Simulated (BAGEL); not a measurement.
# One shape, several levels: quartet C3H4NS

We compute a comparison of 3 runs (UHF/3-21G, ROHF/6-31G*, UHF/6-31G*) of quartet C3H4NS. 

Program for the calculation: BAGEL 1.2.2.

2 further runs of the same task are left out: 2 that didn't finish.

## Step 1: The system as given

C3H4NS has 9 atoms, charge 0, and is taken as a quartet. As SMILES of the parent species, `CC(=S)C=[N]`. The coordinates come from a GFN2-xTB relaxation. This is one conformer, not always the lowest. That shape belongs to the parent species and isn't relaxed for this state.

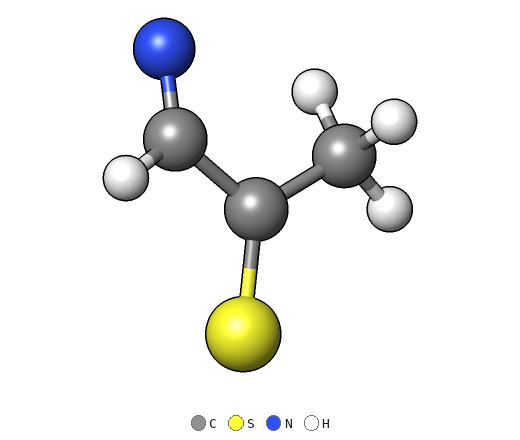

The structure, seen from a chosen angle (carbon grey, sulfur yellow, nitrogen blue, hydrogen white).

## Step 2: A single-point energy at UHF/3-21G (density fitting with qzvpp-jkfit) (run 1)

Contents of input.json:

```json
{ "bagel": [

{
  "title": "molecule",
  "basis": "3-21g",
  "df_basis": "qzvpp-jkfit",
  "angstrom": true,
  "geometry": [
    { "atom": "C", "xyz": [      -0.165580,      -0.950500,      -0.613910 ] },
    { "atom": "C", "xyz": [       0.313290,      -0.094970,       0.495070 ] },
    { "atom": "S", "xyz": [       1.129740,      -0.645100,       1.777140 ] },
    { "atom": "C", "xyz": [      -0.042460,       1.357540,       0.379190 ] },
    { "atom": "N", "xyz": [      -0.961290,       1.762300,      -0.319980 ] },
    { "atom": "H", "xyz": [      -1.192040,      -0.675940,      -0.861590 ] },
    { "atom": "H", "xyz": [       0.434090,      -0.751400,      -1.504400 ] },
    { "atom": "H", "xyz": [      -0.089980,      -2.005010,      -0.362440 ] },
    { "atom": "H", "xyz": [       0.574230,       2.003090,       1.010920 ] }
  ]
},

{ "title": "uhf", "nopen": 3 },

{ "title": "print", "file": "orbitals.molden", "orbitals": true }

]}
```

Launch:

```bash
BAGEL_NUM_THREADS=1 BAGEL input.json > input.out
```

The log of the run:

```text
* using 1 threads per process

  ===============================================================
  ===============================================================

  *** Geometry ***

  { "atom" : "C", "xyz" : [     -0.312901,     -1.796185,     -1.160122 ] },
  { "atom" : "C", "xyz" : [      0.592032,     -0.179467,      0.935547 ] },
  { "atom" : "S", "xyz" : [      2.134899,     -1.219062,      3.358308 ] },
  { "atom" : "C", "xyz" : [     -0.080238,      2.565379,      0.716565 ] },
  { "atom" : "N", "xyz" : [     -1.816575,      3.330264,     -0.604675 ] },
  { "atom" : "H", "xyz" : [     -2.252629,     -1.277341,     -1.628169 ] },
  { "atom" : "H", "xyz" : [      0.820311,     -1.419940,     -2.842904 ] },
  { "atom" : "H", "xyz" : [     -0.170038,     -3.788920,     -0.684912 ] },
  { "atom" : "H", "xyz" : [      1.085137,      3.785292,      1.910362 ] },

  Number of auxiliary basis functions:      502

  Since a DF basis is specified, we compute 2- and 3-index integrals:
    o Being stored without compression. Storage requirement is 0.013 GB

  Number of basis functions:       57
  Number of electrons      :       45

    * METHOD: MOLECULE                             0.22

  *** Open-shell HF ***

  === Nuclear Repulsion ===
   192.1238200609

      * DIIS with orbital gradients will be used.

  === UHF iteration (3-21g) ===
      0       -564.67814197          0.03828913           0.09
      1       -564.80620653          0.02521189           0.08
      2       -564.85087472          0.01773643           0.07
      3       -564.87730334          0.00239212           0.07
      4       -564.88324502          0.00104880           0.08
      5       -564.88518748          0.00061763           0.07
[... 23 lines of this table left out ...]
     29       -564.88850989          0.00000001           0.05
     30       -564.88850989          0.00000001           0.05
    * SCF iteration converged.

    * S^2 (UHF) is 3.9742

    * Permanent dipole moment:
           (   -0.430297,     0.342994,    -0.089057) a.u.

    * METHOD: UHF                                  1.98

    * METHOD: PRINT                                0.00

  ===============================================================
```

Run time: 2.5 s. Hardware: 1 thread of Intel Xeon 6975P-C (Granite Rapids), shared host; peak memory 0.089 GiB.

## Step 3: The energy at ROHF/6-31G(d) (density fitting with qzvpp-jkfit, spherical functions) (run 2)

Contents of hf.json:

```json
{ "bagel": [

{
  "title": "molecule",
  "basis": "6-31gs.json",
  "df_basis": "qzvpp-jkfit",
  "angstrom": true,
  "geometry": [
    { "atom": "C", "xyz": [   -0.165580,   -0.950500,   -0.613910 ] },
    { "atom": "C", "xyz": [    0.313290,   -0.094970,    0.495070 ] },
    { "atom": "S", "xyz": [    1.129740,   -0.645100,    1.777140 ] },
    { "atom": "C", "xyz": [   -0.042460,    1.357540,    0.379190 ] },
    { "atom": "N", "xyz": [   -0.961290,    1.762300,   -0.319980 ] },
    { "atom": "H", "xyz": [   -1.192040,   -0.675940,   -0.861590 ] },
    { "atom": "H", "xyz": [    0.434090,   -0.751400,   -1.504400 ] },
    { "atom": "H", "xyz": [   -0.089980,   -2.005010,   -0.362440 ] },
    { "atom": "H", "xyz": [    0.574230,    2.003090,    1.010920 ] }
  ]
},
{ "title": "rohf", "nopen": 3 },
{ "title": "print", "file": "orbitals.molden", "orbitals": true }

]}
```

The basis set 6-31G* is read from a file made from the Basis Set Exchange's data (not shown).

Launch:

```bash
BAGEL_NUM_THREADS=1 BAGEL hf.json > hf.out
```

The log of the run:

```text
* using 1 threads per process

  ===============================================================
  ===============================================================

  *** Geometry ***

  { "atom" : "C", "xyz" : [     -0.312901,     -1.796185,     -1.160122 ] },
  { "atom" : "C", "xyz" : [      0.592032,     -0.179467,      0.935547 ] },
  { "atom" : "S", "xyz" : [      2.134899,     -1.219062,      3.358308 ] },
  { "atom" : "C", "xyz" : [     -0.080238,      2.565379,      0.716565 ] },
  { "atom" : "N", "xyz" : [     -1.816575,      3.330264,     -0.604675 ] },
  { "atom" : "H", "xyz" : [     -2.252629,     -1.277341,     -1.628169 ] },
  { "atom" : "H", "xyz" : [      0.820311,     -1.419940,     -2.842904 ] },
  { "atom" : "H", "xyz" : [     -0.170038,     -3.788920,     -0.684912 ] },
  { "atom" : "H", "xyz" : [      1.085137,      3.785292,      1.910362 ] },

  Number of auxiliary basis functions:      502

  Since a DF basis is specified, we compute 2- and 3-index integrals:
    o Being stored without compression. Storage requirement is 0.027 GB

  Number of basis functions:       82
  Number of electrons      :       45

    * METHOD: MOLECULE                             0.19

  *** Open-shell HF ***

  === Nuclear Repulsion ===
   192.1238200609

      * DIIS with orbital gradients will be used.

  === ROHF iteration (6-31gs.json) ===
      0       -567.46811530          0.03640416           0.10
      1       -567.61009177          0.02953908           0.10
      2       -567.68469091          0.02267181           0.11
      3       -567.76097607          0.00300576           0.12
      4       -567.76545903          0.00161175           0.13
      5       -567.76711841          0.00058465           0.12
[... 22 lines of this table left out ...]
     28       -567.76801674          0.00000002           0.11
     29       -567.76801674          0.00000001           0.10
    * SCF iteration converged.

    * S^2 (ROHF) is 3.7500

    * Permanent dipole moment:
           (   -0.565756,     0.456425,    -0.237102) a.u.

    * METHOD: ROHF                                 3.44

    * METHOD: PRINT                                0.01

  ===============================================================
```

It took 4.2 s on 1 thread of Intel Xeon 6975P-C (Granite Rapids), shared host; peak memory 0.12 GiB.

## Step 4: A single-point energy at UHF/6-31G(d) (density fitting with qzvpp-jkfit, spherical functions) (run 3)

Contents of input.json:

```json
{ "bagel" : [

{
  "title" : "molecule",
  "basis" : "6-31gs.json",
  "df_basis" : "qzvpp-jkfit",
  "angstrom" : true,
  "geometry" : [
    { "atom" : "C", "xyz" : [      -0.165580,      -0.950500,      -0.613910 ] },
    { "atom" : "C", "xyz" : [       0.313290,      -0.094970,       0.495070 ] },
    { "atom" : "S", "xyz" : [       1.129740,      -0.645100,       1.777140 ] },
    { "atom" : "C", "xyz" : [      -0.042460,       1.357540,       0.379190 ] },
    { "atom" : "N", "xyz" : [      -0.961290,       1.762300,      -0.319980 ] },
    { "atom" : "H", "xyz" : [      -1.192040,      -0.675940,      -0.861590 ] },
    { "atom" : "H", "xyz" : [       0.434090,      -0.751400,      -1.504400 ] },
    { "atom" : "H", "xyz" : [      -0.089980,      -2.005010,      -0.362440 ] },
    { "atom" : "H", "xyz" : [       0.574230,       2.003090,       1.010920 ] }
  ]
},

{
  "title" : "uhf",
  "nopen" : 3
},

{
  "title" : "print",
  "file" : "orbitals.molden",
  "orbitals" : true
}

]}
```

The basis set 6-31G* is read from a file made from the Basis Set Exchange's data (not shown).

Launch:

```bash
BAGEL_NUM_THREADS=1 BAGEL input.json > input.out
```

The log of the run:

```text
* using 1 threads per process

  ===============================================================
  ===============================================================

  *** Geometry ***

  { "atom" : "C", "xyz" : [     -0.312901,     -1.796185,     -1.160122 ] },
  { "atom" : "C", "xyz" : [      0.592032,     -0.179467,      0.935547 ] },
  { "atom" : "S", "xyz" : [      2.134899,     -1.219062,      3.358308 ] },
  { "atom" : "C", "xyz" : [     -0.080238,      2.565379,      0.716565 ] },
  { "atom" : "N", "xyz" : [     -1.816575,      3.330264,     -0.604675 ] },
  { "atom" : "H", "xyz" : [     -2.252629,     -1.277341,     -1.628169 ] },
  { "atom" : "H", "xyz" : [      0.820311,     -1.419940,     -2.842904 ] },
  { "atom" : "H", "xyz" : [     -0.170038,     -3.788920,     -0.684912 ] },
  { "atom" : "H", "xyz" : [      1.085137,      3.785292,      1.910362 ] },

  Number of auxiliary basis functions:      502

  Since a DF basis is specified, we compute 2- and 3-index integrals:
    o Being stored without compression. Storage requirement is 0.027 GB

  Number of basis functions:       82
  Number of electrons      :       45

    * METHOD: MOLECULE                             0.19

  *** Open-shell HF ***

  === Nuclear Repulsion ===
   192.1238200609

      * DIIS with orbital gradients will be used.

  === UHF iteration (6-31gs.json) ===
      0       -567.46811530          0.03640416           0.10
      1       -567.63758732          0.02815862           0.10
      2       -567.71897243          0.02003979           0.10
      3       -567.77933204          0.00265986           0.10
      4       -567.78621176          0.00137639           0.10
      5       -567.78879926          0.00056168           0.10
[... 25 lines of this table left out ...]
     31       -567.79240151          0.00000001           0.10
     32       -567.79240151          0.00000001           0.10
    * SCF iteration converged.

    * S^2 (UHF) is 3.9544

    * Permanent dipole moment:
           (   -0.484330,     0.391749,    -0.166868) a.u.

    * METHOD: UHF                                  3.60

    * METHOD: PRINT                                0.01

  ===============================================================
```

Wall time 4.2 s (1 thread of Intel Xeon 6975P-C (Granite Rapids), shared host); peak memory 0.12 GiB.

## Step 5: The series

| run | level | energy (Eh) | dipole moment (D) | ⟨S²⟩ | wall time |
| --- | --- | --- | --- | --- | --- |
| 1 | UHF/3-21G (density fitting with qzvpp-jkfit) | -564.888510 | 1.42 | 3.974 | 2.5 s |
| 2 | ROHF/6-31G* (density fitting with qzvpp-jkfit, spherical functions) | -567.768017 | 1.94 | 3.750 | 4.2 s |
| 3 | UHF/6-31G* (density fitting with qzvpp-jkfit, spherical functions) | -567.792402 | 1.64 | 3.954 | 4.2 s |

## Step 6: Results

```
            quantity          value
 run 3: total energy  -567.79240 Eh
run 3: dipole moment         1.64 D
         run 3: ⟨S²⟩          3.954
```

In words: The dipole moment (its size) runs from 1.42 D (UHF/3-21G) to 1.94 D (ROHF/6-31G*). The two ends differ in method and basis. Spin contamination of the reference: run 1 ⟨S²⟩ = 3.97, run 3 ⟨S²⟩ = 3.95. All runs together took 11 s, the longest 4.2 s.
